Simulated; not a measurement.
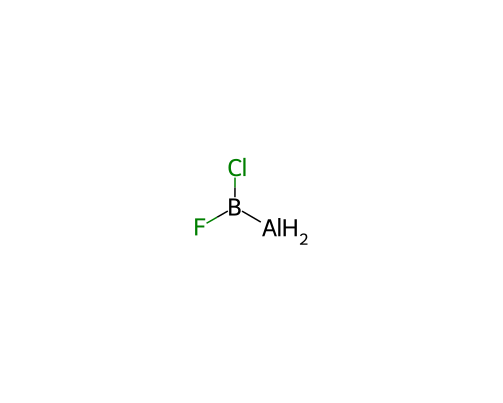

Skeletal drawing of a molecule.

Write the SMILES.

F[B]([AlH2])Cl

What is the molecular formula?

AlBClFH2.

An optimisation with PBE0-D4/def2-TZVP gave a structure of which point group?

Cs.

The parts below concern this one geometry. Atoms keep their numbers from picture to picture. The computed structure is the end point of a PBE0-D4/def2-TZVP optimisation. No frequency run is at hand to confirm it as a minimum.

Shape

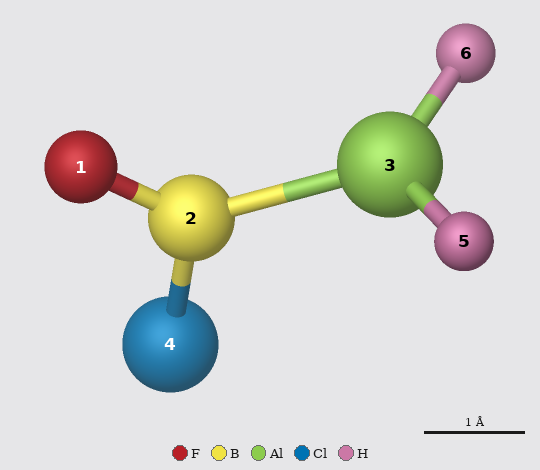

Numbered structure. No frequency run is at hand to confirm it as a minimum.

Give the bond lengths.

| bond | length (Å) |
| --- | --- |
| F1–B2 | 1.319 |
| B2–Al3 | 2.142 |
| B2–Cl4 | 1.773 |
| Al3–H5 | 1.587 |
| Al3–H6 | 1.587 |

Electronic properties

No frequency run is at hand to confirm it as a minimum. Method: RKS PBE0-D4/def2-TZVPP.

Estimate the HOMO–LUMO gap.

5.90 eV.

Estimate the HOMO energy (Kohn–Sham orbital).

−7.86 eV.

Dipole moment

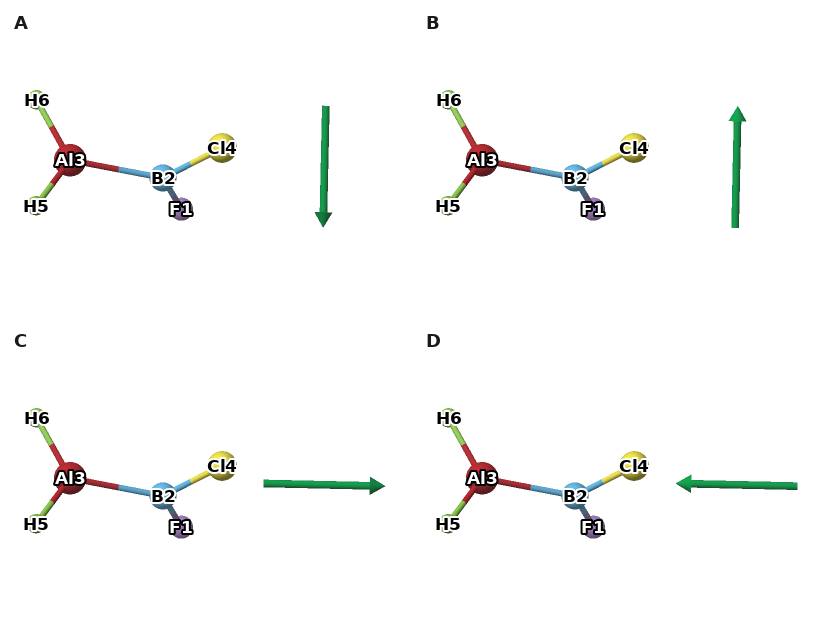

The same molecule four times, each with an arrow. No frequency run is at hand to confirm it as a minimum. Properties computed with RKS PBE0-D4/def2-TZVP.

Which arrow points along the dipole moment, from the negative to the positive end?

D. The dipole moment is 0.77 D; it points from the side of Cl4 to the side of H5, H6 (the outermost atoms at the two ends).

Charges

The questions are on Mulliken charges. No frequency run is at hand to confirm it as a minimum. Level of theory: RKS PBE0-D4/def2-TZVP.

Which atom carries the highest charge (most positive or least negative)?

B2 (0.30 e).

And the lowest?

F1 (−0.19 e).

List the Mulliken charges.

```json
{"atom": "F1", "value (e)": "−0.19"}
{"atom": "B2", "value (e)": "0.30"}
{"atom": "Al3", "value (e)": "0.20"}
{"atom": "Cl4", "value (e)": "−0.14"}
{"atom": "H5", "value (e)": "−0.09"}
{"atom": "H6", "value (e)": "−0.09"}
```

Mulliken values depend strongly on the basis set and can even reverse the polarity of a bond.

Wall time of the runs with 6 atoms in the input: PBE0-D4/def2-TZVPP, 1.3 s; PBE0-D4/def2-TZVP relaxation, 40 s. They ran on 2 threads of Intel Xeon 6975P-C. Launch command: `dft run in.yaml --threads 2 --pin off --events-out ev --progress --plain --max-ram 4352MiB`. This isn't a like-for-like benchmark. The hosts were shared, and the program was a development build.
